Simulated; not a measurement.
# I on Ni(111): the work function

The potential energy of an electron, averaged over planes parallel to the surface, for a clean slab of Ni(111) and one with I on its upper face (PBE). Zero is each slab's Fermi level.

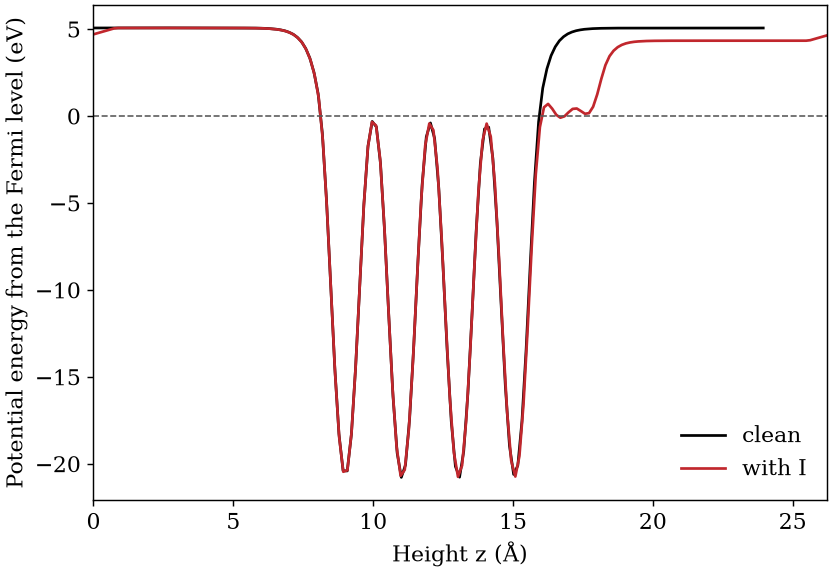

There is one I atom to 21.5 Å² of surface. I lowers the work function of the covered face from 5.07 to 4.35 eV; the bare lower face of the same slab stays at 5.08 eV. A drop means that the layer carries a dipole with its positive end outwards, of 0.09 e Å for each adsorbate. The slopes at the cell's edges are the counter-step of the dipole correction.

Values given without a source come from calculations.

What the underlying runs cost (PBE, spin-polarised, cutoff 420 eV), all on 4 threads of Arm Neoverse V1, shared host:

| run | formula | atoms | k-mesh | wall time |
| --- | --- | --- | --- | --- |
| relaxation of atoms | Ni | 4 | 12×12×1 | 29 s |
| relaxation of atoms and DOS | Ni16I | 17 | 6×6×1 | 5.9 min |
